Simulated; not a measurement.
# Rb4As: a trial structure relaxed, part 3 of 4

The task: take a trial cell of Rb4As to zero force and stress.

DFT PBE, scalar-relativistic, plane waves, PAW. Earlier steps stand in the parts before.

**4. Relaxation on the finer mesh**

The end of the coarse run is made exact in the group found at a tolerance of 0.06 Å and reduced to its primitive cell.

Contents of input.yaml:

```yaml
crystal:
  lattice:
    - [6.9530810504, 0.0, 0.0]
    - [0.0, 6.9530810504, 0.0]
    - [0.0, 0.0, 6.9530810504]
  atoms:
    - { symbol: Rb, position: [0.5, 0.5, 0.5] }
    - { symbol: Rb, position: [0.0, 0.5, 0.5] }
    - { symbol: Rb, position: [0.5, 0.0, 0.5] }
    - { symbol: Rb, position: [0.5, 0.5, 0.0] }
    - { symbol: As, position: [0.0, 0.0, 0.0] }
basis:
  ecutwfc: 420
kpoints:
  mp_grid: { grid: [6, 6, 6] }
hamiltonian:
  xc: pbe
scf:
  occupations: { method: gaussian, width: 0.1 }
output:
  forces: true
  stress: true
  eigenvalues: true
  write_density: true
  write_potential: true
  elf: true
  volumetric_format: npy
relax:
  adjacent_minimum: "off"
  f_tol: 0.01
  max_steps: 80
  cell: { stress_tol: 0.05 }
```

Launch:

```
$ dft run input.yaml --threads 1 --pin off --max-ram 2048MiB --backend cpu --events-out ev --progress --plain --runs-dir out
```

What it wrote:

```text
Warning: RAYON_NUM_THREADS=1 ignored (pool sized by the plan → 1); use --threads N
Engine: dft, aarch64-unknown-linux-gnu
Pseudopotentials: kind: paw
Pseudopotential: Rb, paw, valence charge 9, recommended cutoff 420 eV (normal), Rb.paw
Pseudopotential: As, paw, valence charge 15, recommended cutoff 420 eV (normal), As.paw
Functional definition: PBE
  parameter kappa = 0.804
  parameter beta = 0.06672455060314922
  exchange = pbe_x(kappa = kappa, mu = beta*pi^2/3)
  correlation = pbe_c(beta = beta)
Crystal: 5 atoms, lattice volume = 336.149 Å³
Basis set: ecut = 420 eV, 6619 PW (Γ), exchange–correlation on 96×96×96 points (8 copies of the dense FFT grid, shifted against one another)
Bands: 31, of which v1, the nominal top of the filled ones, is band 26 counted from 1 (25 counted from 0)
Symmetry: 48 space group operations
Space group: Pm-3m (ITA 221), of the structure as read, at distance tolerance 7.0e-5 Å
k-points: 20 of 216
Non-local potential: Rb, projectors of the file, l = 0: 3, l = 1: 2, l = 2: 2
Non-local potential: As, projectors of the file, l = 0: 2, l = 1: 2, l = 2: 3, l = 3: 1
PAW form: soft (Blöchl's): semilocal exchange-correlation on the pseudo side does not see the compensation charge
PAW one-centre angular grid: Rb, 110 points (default); XC on 64 Gauss nodes
PAW one-centre angular grid: As, 590 points (default); XC on 64 Gauss nodes
Initial density: superposition of atomic densities (neutral atoms: chi_scale 0, normalization atom), corrected by the library's trained network
Initial wavefunctions: pseudopotential atomic-orbital guess
Functional: x = pbe(κ = 0.804, μ = 0.2195149727645171), c = pbe(β = 0.06672455060314922)
SCF iter   1: F=—  HF=-17922.250789 eV  |F-HF|=—  |Δ(HF+E_count)|=         —  Δρ=3.81e-3  dr2=3.05e-1  ethr=1.77e-3  ⟨swp⟩=9.8  Hψ=2890  notcnv=0
preconditioner: auto → LDOS  [metal: Δε(μ)=0.050 eV  Ē_g=1.680 eV  σ=0.100 eV  W_gap=0.28  n_scr=32 (ndim 8)  ℏωp=5.4 eV  f_vac=0.048  D(μ)=6.28/eV (n_scr^D=32)  β→1.0]
SCF iter   2: F=—  HF=-17922.232901 eV  |F-HF|=—  |Δ(HF+E_count)|=   1.79e-2  Δρ=1.08e-3  dr2=2.48e-2  ethr=5.98e-4  ⟨swp⟩=1.5  Hψ=798  notcnv=0  defer=4
SCF iter   3: F=—  HF=-17922.233069 eV  |F-HF|=—  |Δ(HF+E_count)|=   1.68e-4  Δρ=4.66e-4  dr2=4.76e-3  ethr=4.86e-5  ⟨swp⟩=2.0  Hψ=723  notcnv=0  defer=4
SCF iter   4: F=—  HF=-17922.232774 eV  |F-HF|=—  |Δ(HF+E_count)|=   2.95e-4  Δρ=2.74e-4  dr2=7.35e-4  ethr=9.33e-6  ⟨swp⟩=2.0  Hψ=1118  notcnv=0  defer=4
SCF iter   5: F=—  HF=-17922.232393 eV  |F-HF|=—  |Δ(HF+E_count)|=   3.81e-4  Δρ=1.10e-4  dr2=1.06e-4  ethr=1.44e-6  ⟨swp⟩=2.0  Hψ=1118  notcnv=0  defer=4
SCF iter   6: F=—  HF=-17922.232421 eV  |F-HF|=—  |Δ(HF+E_count)|=   2.80e-5  Δρ=3.57e-5  dr2=6.85e-6  ethr=2.08e-7  ⟨swp⟩=2.0  Hψ=933  notcnv=0  defer=4
SCF iter   7: F=—  HF=-17922.232650 eV  |F-HF|=—  |Δ(HF+E_count)|=   2.29e-4  Δρ=6.67e-6  dr2=2.67e-7  ethr=1.34e-8  ⟨swp⟩=2.0  Hψ=1036  notcnv=0  defer=8
SCF iter   8: F=-17922.232650 eV  HF=-17922.232650 eV  |F-HF|=1.22e-8  |Δ(HF+E_count)|=   2.03e-7  Δρ=1.55e-6  dr2=1.55e-8  ethr=1.96e-10  ⟨swp⟩=15.3  Hψ=4909  notcnv=0
SCF 1 converged in 8 iterations: F = -17922.232650 eV  dr2 = 1.55e-8
relax step   1: F+E_penalty+E_count = -17922.23265023 eV  Δ(F+E_penalty+E_count) = +0.000e0 eV  max|allowed force component| = 1.983e-29 eV/Å  Δτ_max = 0.0000 Å  P = +0.383 GPa  Ω = 336.149 Å³  (8 SCF iters, dr2 threshold 1.00e-7 eV, accepted)
Crystal: 5 atoms, lattice volume = 340.232 Å³
Basis set: ecut = 420 eV, 6667 PW (Γ), exchange–correlation on 96×96×96 points (8 copies of the dense FFT grid, shifted against one another)
Initial density: handed on by an earlier stage of this run
Initial wavefunctions: those handed on with the density
iter 1 solved again at ethr=1.07e-5 eV; its pass at ethr=3.10e-3 eV (dr2=5.45e-3 eV) is discarded
SCF iter   1: F=—  HF=-17922.242252 eV  |F-HF|=—  |Δ(HF+E_count)|=         —  Δρ=5.93e-4  dr2=5.48e-3  ethr=1.07e-5  ⟨swp⟩=2.0  Hψ=2737  notcnv=0
preconditioner: auto → LDOS  [metal: Δε(μ)=0.037 eV  Ē_g=1.594 eV  σ=0.100 eV  W_gap=0.20  n_scr=32 (ndim 8)  ℏωp=5.3 eV  f_vac=0.028  D(μ)=6.85/eV (n_scr^D=32)  β→1.0]
SCF iter   2: F=—  HF=-17922.241605 eV  |F-HF|=—  |Δ(HF+E_count)|=   6.47e-4  Δρ=1.20e-4  dr2=1.58e-4  ethr=1.07e-5  ⟨swp⟩=2.0  Hψ=681  notcnv=0
SCF iter   3: F=—  HF=-17922.241865 eV  |F-HF|=—  |Δ(HF+E_count)|=   2.60e-4  Δρ=6.41e-5  dr2=6.42e-5  ethr=3.09e-7  ⟨swp⟩=2.0  Hψ=1128  notcnv=0
SCF iter   4: F=—  HF=-17922.241849 eV  |F-HF|=—  |Δ(HF+E_count)|=   1.60e-5  Δρ=1.66e-5  dr2=1.35e-6  ethr=1.26e-7  ⟨swp⟩=2.0  Hψ=1133  notcnv=0
SCF iter   5: F=-17922.241851 eV  HF=-17922.241851 eV  |F-HF|=8.91e-8  |Δ(HF+E_count)|=   1.44e-6  Δρ=4.11e-6  dr2=1.30e-7  ethr=7.18e-10  ⟨swp⟩=12.3  Hψ=4955  notcnv=0
SCF 2 converged in 5 iterations: F = -17922.241851 eV  dr2 = 1.30e-7
relax step   2: F+E_penalty+E_count = -17922.24185059 eV  Δ(F+E_penalty+E_count) = -9.200e-3 eV  max|allowed force component| = 2.623e-30 eV/Å  Δτ_max = 0.0000 Å  P = +0.343 GPa  Ω = 340.232 Å³  energy of the carried Pulay correction = -3.946e-5 eV  (5 SCF iters, dr2 threshold 3.66e-7 eV, accepted)
Crystal: 5 atoms, lattice volume = 380.051 Å³
Basis set: ecut = 420 eV, 7441 PW (Γ), exchange–correlation on 96×96×96 points (8 copies of the dense FFT grid, shifted against one another)
iter 1 solved again at ethr=1.20e-3 eV; its pass at ethr=3.10e-3 eV (dr2=6.14e-1 eV) is discarded
SCF iter   1: F=—  HF=-17922.353975 eV  |F-HF|=—  |Δ(HF+E_count)|=         —  Δρ=5.83e-3  dr2=6.20e-1  ethr=1.20e-3  ⟨swp⟩=1.0  Hψ=3168  notcnv=0
preconditioner: auto → LDOS  [metal: Δε(μ)=0.033 eV  Ē_g=1.645 eV  σ=0.100 eV  W_gap=0.18  n_scr=56 (ndim 8)  ℏωp=5.0 eV  f_vac=0.052  D(μ)=7.82/eV (n_scr^D=32)  β→1.0]
SCF iter   2: F=—  HF=-17922.287810 eV  |F-HF|=—  |Δ(HF+E_count)|=   6.62e-2  Δρ=1.29e-3  dr2=2.23e-2  ethr=1.20e-3  ⟨swp⟩=2.0  Hψ=679  notcnv=0
SCF iter   3: F=—  HF=-17922.294094 eV  |F-HF|=—  |Δ(HF+E_count)|=   6.28e-3  Δρ=1.01e-3  dr2=1.87e-2  ethr=4.38e-5  ⟨swp⟩=2.0  Hψ=1147  notcnv=0
SCF iter   4: F=—  HF=-17922.287524 eV  |F-HF|=—  |Δ(HF+E_count)|=   6.57e-3  Δρ=1.68e-4  dr2=4.25e-4  ethr=3.67e-5  ⟨swp⟩=2.0  Hψ=1133  notcnv=0
SCF iter   5: F=—  HF=-17922.287664 eV  |F-HF|=—  |Δ(HF+E_count)|=   1.40e-4  Δρ=3.97e-5  dr2=1.89e-5  ethr=8.34e-7  ⟨swp⟩=2.0  Hψ=1138  notcnv=0
SCF iter   6: F=—  HF=-17922.287842 eV  |F-HF|=—  |Δ(HF+E_count)|=   1.78e-4  Δρ=1.78e-5  dr2=3.26e-6  ethr=3.71e-8  ⟨swp⟩=2.0  Hψ=1138  notcnv=0
SCF iter   7: F=—  HF=-17922.287842 eV  |F-HF|=—  |Δ(HF+E_count)|=   1.80e-7  Δρ=5.70e-6  dr2=6.37e-7  ethr=6.39e-9  ⟨swp⟩=2.1  Hψ=957  notcnv=0
SCF iter   8: F=-17922.287842 eV  HF=-17922.287843 eV  |F-HF|=3.37e-8  |Δ(HF+E_count)|=   4.92e-8  Δρ=2.49e-6  dr2=5.60e-8  ethr=5.76e-10  ⟨swp⟩=12.7  Hψ=5298  notcnv=0
SCF 3 converged in 8 iterations: F = -17922.287842 eV  dr2 = 5.60e-8
relax step   3: F+E_penalty+E_count = -17922.28784249 eV  Δ(F+E_penalty+E_count) = -4.599e-2 eV  max|allowed force component| = 6.541e-30 eV/Å  Δτ_max = 0.0000 Å  P = +0.055 GPa  Ω = 380.051 Å³  energy of the carried Pulay correction = -4.008e-4 eV  (8 SCF iters, dr2 threshold 2.94e-7 eV, accepted)
Crystal: 5 atoms, lattice volume = 388.690 Å³
Basis set: ecut = 420 eV, 7521 PW (Γ), exchange–correlation on 96×96×96 points (8 copies of the dense FFT grid, shifted against one another)
iter 1 solved again at ethr=5.13e-5 eV; its pass at ethr=3.10e-3 eV (dr2=2.61e-2 eV) is discarded
SCF iter   1: F=—  HF=-17922.292013 eV  |F-HF|=—  |Δ(HF+E_count)|=         —  Δρ=1.16e-3  dr2=2.63e-2  ethr=5.13e-5  ⟨swp⟩=1.1  Hψ=3004  notcnv=0
preconditioner: auto → LDOS  [metal: Δε(μ)=0.027 eV  Ē_g=1.549 eV  σ=0.100 eV  W_gap=0.15  n_scr=56 (ndim 8)  ℏωp=5.0 eV  f_vac=0.054  D(μ)=9.41/eV (n_scr^D=56)  β→1.0]
SCF iter   2: F=—  HF=-17922.289351 eV  |F-HF|=—  |Δ(HF+E_count)|=   2.66e-3  Δρ=2.62e-4  dr2=1.06e-3  ethr=5.13e-5  ⟨swp⟩=2.0  Hψ=677  notcnv=0
SCF iter   3: F=—  HF=-17922.289605 eV  |F-HF|=—  |Δ(HF+E_count)|=   2.54e-4  Δρ=2.16e-4  dr2=9.01e-4  ethr=2.08e-6  ⟨swp⟩=2.0  Hψ=1134  notcnv=0
SCF iter   4: F=—  HF=-17922.289290 eV  |F-HF|=—  |Δ(HF+E_count)|=   3.15e-4  Δρ=3.90e-5  dr2=3.09e-5  ethr=1.77e-6  ⟨swp⟩=2.0  Hψ=1134  notcnv=0
SCF iter   5: F=—  HF=-17922.289257 eV  |F-HF|=—  |Δ(HF+E_count)|=   3.31e-5  Δρ=6.32e-6  dr2=4.50e-7  ethr=6.07e-8  ⟨swp⟩=2.0  Hψ=1137  notcnv=0
SCF iter   6: F=—  HF=-17922.289447 eV  |F-HF|=—  |Δ(HF+E_count)|=   1.90e-4  Δρ=2.77e-6  dr2=8.08e-8  ethr=8.83e-10  ⟨swp⟩=2.0  Hψ=1140  notcnv=0
SCF iter   7: F=—  HF=-17922.289447 eV  |F-HF|=—  |Δ(HF+E_count)|=   1.09e-8  Δρ=8.52e-7  dr2=7.76e-9  ethr=1.58e-10  ⟨swp⟩=2.0  Hψ=1138  notcnv=0
SCF iter   8: F=-17922.289447 eV  HF=-17922.289447 eV  |F-HF|=3.27e-11  |Δ(HF+E_count)|=   1.40e-9  Δρ=2.80e-7  dr2=5.32e-10  ethr=1.47e-11  ⟨swp⟩=9.7  Hψ=4042  notcnv=0
SCF 4 converged in 8 iterations: F = -17922.289447 eV  dr2 = 5.32e-10
relax step   4: F+E_penalty+E_count = -17922.28944694 eV  Δ(F+E_penalty+E_count) = -1.604e-3 eV  max|allowed force component| = 5.627e-30 eV/Å  Δτ_max = 0.0000 Å  P = +0.008 GPa  Ω = 388.690 Å³  energy of the carried Pulay correction = -4.740e-4 eV  (8 SCF iters, dr2 threshold 7.50e-9 eV, accepted)
Basis set: ecut = 420 eV, 7521 PW (Γ), exchange–correlation on 100×100×100 points (8 copies of the dense FFT grid, shifted against one another)
Initial wavefunctions: pseudopotential atomic-orbital guess (no wavefunctions were taken with the density)
iter 1 solved again at ethr=1.24e-5 eV; its pass at ethr=3.10e-3 eV (dr2=6.31e-3 eV) is discarded
SCF iter   1: F=—  HF=-17922.290495 eV  |F-HF|=—  |Δ(HF+E_count)|=         —  Δρ=4.60e-5  dr2=1.15e-6  ethr=1.24e-5  ⟨swp⟩=2.9  Hψ=4102  notcnv=0
eigensolver tolerance schedule: the retry pair's looser diagonalisation over-reported the residual by 5507.42 of it (diagonalisation noise at an unbounded share of the residual, at the tolerance the schedule requests for it); recorded, not acted on — ethr = c·dr2/N_el stays at c = 1.0e-1
preconditioner: auto → LDOS  [metal: Δε(μ)=0.017 eV  Ē_g=1.534 eV  σ=0.100 eV  W_gap=0.09  n_scr=56 (ndim 8)  ℏωp=5.0 eV  f_vac=0.053  D(μ)=9.63/eV (n_scr^D=80)  β→1.0]
SCF iter   2: F=—  HF=-17922.290298 eV  |F-HF|=—  |Δ(HF+E_count)|=   1.98e-4  Δρ=8.75e-6  dr2=1.94e-7  ethr=2.25e-9  ⟨swp⟩=3.3  Hψ=1604  notcnv=0
SCF iter   3: F=—  HF=-17922.290297 eV  |F-HF|=—  |Δ(HF+E_count)|=   6.89e-7  Δρ=4.00e-6  dr2=1.04e-7  ethr=3.80e-10  ⟨swp⟩=2.0  Hψ=1138  notcnv=0
SCF iter   4: F=—  HF=-17922.290297 eV  |F-HF|=—  |Δ(HF+E_count)|=   3.23e-7  Δρ=1.34e-6  dr2=1.21e-8  ethr=2.05e-10  ⟨swp⟩=2.0  Hψ=1135  notcnv=0
SCF iter   5: F=—  HF=-17922.290297 eV  |F-HF|=—  |Δ(HF+E_count)|=   3.64e-8  Δρ=2.39e-7  dr2=7.55e-10  ethr=2.38e-11  ⟨swp⟩=2.0  Hψ=1136  notcnv=0
SCF iter   6: F=-17922.290297 eV  HF=-17922.290297 eV  |F-HF|=1.46e-11  |Δ(HF+E_count)|=  3.71e-10  Δρ=1.02e-7  dr2=3.22e-11  ethr=1.00e-12  ⟨swp⟩=5.5  Hψ=3361  notcnv=0
SCF 5 converged in 6 iterations: F = -17922.290297 eV  dr2 = 3.22e-11
relax step   5: F+E_penalty+E_count = -17922.29029726 eV  Δ(F+E_penalty+E_count) = -8.503e-4 eV  max|allowed force component| = 8.710e-30 eV/Å  Δτ_max = 0.0000 Å  P = +0.011 GPa  Ω = 388.690 Å³  stress off target by 1.13e-2 GPa  SCF on the basis re-selected at this cell (its energy is not comparable with the rows above)  (6 SCF iters)
basis re-selected at this cell: Δ(F+E_penalty+E_count) = -8.503e-4 eV, ΔP = +0.003 GPa vs the last step (what re-selecting the basis moved, of the pressure what is left beyond the Pulay correction that the steps carried, after the strain that the cell walked since its last selection, with what the two solves' SCF thresholds leave and, on support functions, any second-order correction that the steps lacked; it is no measure of the basis error at this ecutwfc). The dense FFT grid was sized anew with the basis: this SCF ran on 50×50×50 points, the steps before it on 48×48×48, so part of this shift can come from that change (see relax.cell in the input reference). This SCF's stress stands 1.13e-2 GPa from its target on what of the cell is left free (relax.cell.stress_tol is 5.00e-2 GPa) and its largest allowed force component is 8.71e-30 eV/Å (relax.f_tol is 1.00e-2 eV/Å): within both
SCF converged after 6 iterations
Free energy (F): -17922.290297 eV
Harris-Foulkes:  -17922.290297 eV  (|F-HF|=1.46e-11)
Internal energy: -17922.242151 eV  (E = F + TS)
E sigma→0 (E₀):  -17922.266224 eV
Entropy (-TS):   -0.048146 eV (-9.629 meV/atom)
Fermi energy:    1.873744 eV
--- Per-component energies (eV) ---
  E_band       = -828.270815
  E_kinetic    = 863.390349
  E_local      = -5551.352271  (includes V_loc(G=0)·N_el)
  E_nonlocal   = 24.064520
  E_hartree    = 2184.019330
  E_xc         = -594.465335
  E_vxc        = -617.362747  (∫ρ·V_xc dr)
  E_paw        = -12306.762495  (= ΣΔE_a)
  E_vpaw       = 84.950770  (= ΣTr[D̂ρ^β])
  E_aug_tail   = 0.000005  (compensation charges beyond the density's cutoff)
  E_ewald      = -2541.136253
  E_smearing   = -0.048146  (= −TS)
  E_closure    = -0.000000  (closes the sum)
  Σ components = -17922.290297   (vs F -17922.290297, Δ=0.00e0)
--- Forces (eV/Å), atoms counted from 1 ---
  atom   1  Rb     0.00000000     0.00000000     0.00000000
  atom   2  Rb     0.00000000    -0.00000000    -0.00000000
  atom   3  Rb    -0.00000000     0.00000000     0.00000000
  atom   4  Rb     0.00000000     0.00000000    -0.00000000
  atom   5  As    -0.00000000    -0.00000000    -0.00000000
  max |Σ_I F_I| component: 1.73e-29 eV/Å
--- Stress (GPa, compression-positive) ---
        0.011261      -0.000000       0.000000
       -0.000000       0.011261       0.000000
        0.000000       0.000000       0.011261
  P = ⅓ Tr σ = 0.0113 GPa (0.113 kbar)
--- Band table (eV; the first three rows and the last of 20) ---
  k-point 0: bands = ["-32.7707", "-32.7707", "-32.7705", "-32.7705", "-32.7705", "-27.9744", "-27.2767", "-27.2767", "-27.2733", "-12.3127", "-12.3127", "-12.3127", "-11.3043", "-11.3043", "-11.3043", "-11.2869", "-11.2869", "-11.2869", "-11.2725", "-11.2725", "-11.2725", "-6.8451", "0.3259", "1.7802", "1.7802", "1.7802", "2.9792", "2.9792", "2.9806", "2.9806", "2.9806"]
  k-point 1: bands = ["-32.7707", "-32.7707", "-32.7705", "-32.7705", "-32.7705", "-27.9740", "-27.2769", "-27.2767", "-27.2736", "-12.3121", "-12.3121", "-12.2738", "-11.3434", "-11.3034", "-11.3034", "-11.2874", "-11.2874", "-11.2870", "-11.2828", "-11.2737", "-11.2737", "-6.8445", "0.3864", "1.7359", "1.7735", "1.7735", "2.9105", "2.9998", "3.0483", "3.0566", "3.0566"]
  k-point 2: bands = ["-32.7707", "-32.7707", "-32.7705", "-32.7705", "-32.7705", "-27.9732", "-27.2775", "-27.2767", "-27.2742", "-12.3108", "-12.3108", "-12.1808", "-11.4538", "-11.3012", "-11.3012", "-11.2893", "-11.2893", "-11.2872", "-11.2860", "-11.2760", "-11.2760", "-6.8431", "0.5035", "1.7613", "1.7613", "1.7624", "2.4715", "3.0406", "3.2187", "3.2562", "3.2562"]
  k-point 19: bands = ["-32.7707", "-32.7707", "-32.7705", "-32.7705", "-32.7705", "-27.9693", "-27.2778", "-27.2778", "-27.2778", "-12.1152", "-12.1152", "-12.1152", "-11.5590", "-11.5040", "-11.5040", "-11.3123", "-11.3123", "-11.3123", "-11.2703", "-11.2703", "-11.2703", "-6.8406", "1.5735", "1.5735", "1.5735", "2.2106", "2.3119", "2.3119", "2.3119", "3.8350", "3.8350"]
--- Relaxed structure (4 steps of the walk, 4 accepted, 1 SCFs on fresh bases) ---
  F+E_penalty+E_count = -17922.29029726 eV   max|allowed force component| = 8.710e-30 eV/Å   (the final SCF, on the basis selected at the relaxed cell)
  cell:  # Å, volume = 388.6895 Å³
    - [7.297950919223092, 2.236887383324758e-34, 8.345696425678021e-34]
    - [1.475543202184179e-33, 7.297950919223092, -9.62964972193618e-34]
    - [4.814824860968089e-33, -8.345696425678021e-34, 7.297950919223092]
  atoms:
    - { symbol: Rb, position: [0.5, 0.5, 0.5] }
    - { symbol: Rb, position: [-3.289249458799838e-36, 0.5, 0.5] }
    - { symbol: Rb, position: [0.5, -1.4426532739692695e-37, 0.5] }
    - { symbol: Rb, position: [0.5, 0.5, -2.019714581361491e-37] }
    - { symbol: As, position: [4.212547554727852e-36, 2.8853065429295737e-37, 8.655919637713002e-38] }
```

It took 54 s on 1 thread of Arm Neoverse V2, shared host; peak memory 0.58 GiB.

Relaxation path:

| step | energy from step 1 (eV/cell) | largest force component (eV/Å) | pressure (GPa) | volume (Å³) |
| --- | --- | --- | --- | --- |
| 1 | 0.0000 | 0.0000 | 0.38 | 336.15 |
| 2 | -0.0092 | 0.0000 | 0.34 | 340.23 |
| 3 | -0.0552 | 0.0000 | 0.05 | 380.05 |
| 4 | -0.0568 | 0.0000 | 0.01 | 388.69 |
| 5 | -0.0576 | 0.0000 | 0.01 | 388.69 |

Step 1 is the start. Step 5 repeats the geometry before it on a plane-wave basis chosen anew for that cell, so its energy need not be comparable with the rows above.

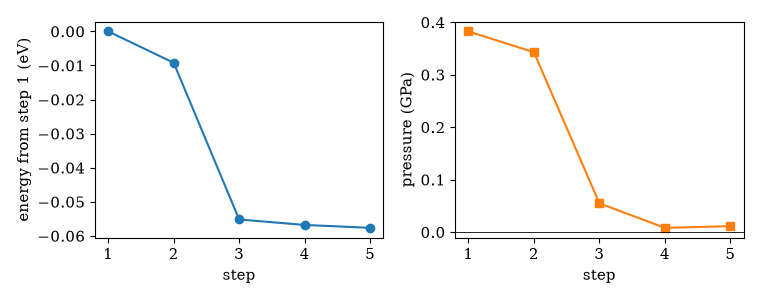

Energy and pressure along the relaxation.

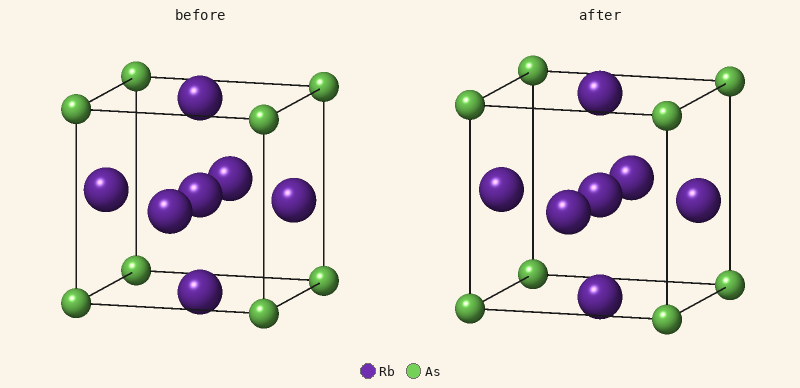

Before and after, at one scale.

|  | before | after | change |
| --- | --- | --- | --- |
| a (Å) | 6.953 | 7.298 | +5.0 % |
| b (Å) | 6.953 | 7.298 | +5.0 % |
| c (Å) | 6.953 | 7.298 | +5.0 % |
| volume (Å³/atom) | 67.23 | 77.74 | +15.6 % |
| shortest distance (Å) | 3.477 | 3.649 | +5.0 % |
| space group (0.01 Å) | Pm-3m | Pm-3m | same |

Forces and stress were held to the start's 48 operations: a distortion of lower symmetry was not tested.

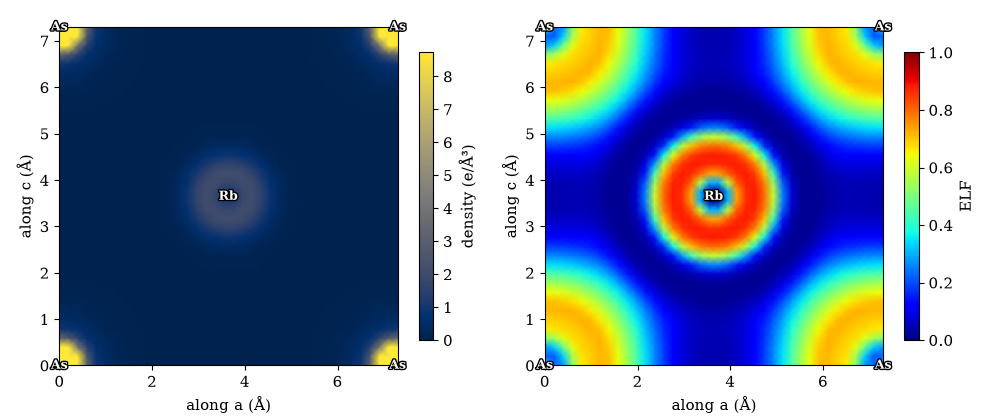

Density (left) and ELF (right) in a lattice plane of the grid's cell (edges 7.30 and 7.30 Å, at 0.000 of the third edge), which holds Rb and As. Only atoms in the plane are labelled; the density scale stops at 8.73 e/Å³. Both are smooth fields of the valence electrons: close to the nuclei they are not physical.

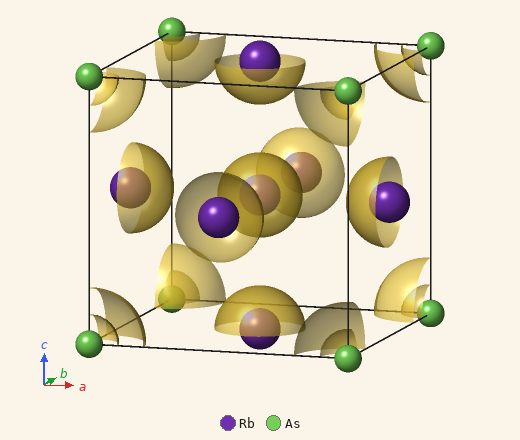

Surface of ELF = 0.66, drawn in one cell.

Outside the cores ELF peaks at 0.72 beside As, off the lines to its neighbours, 1.3 Å from As.

(Part 3 of 4 ends here.)
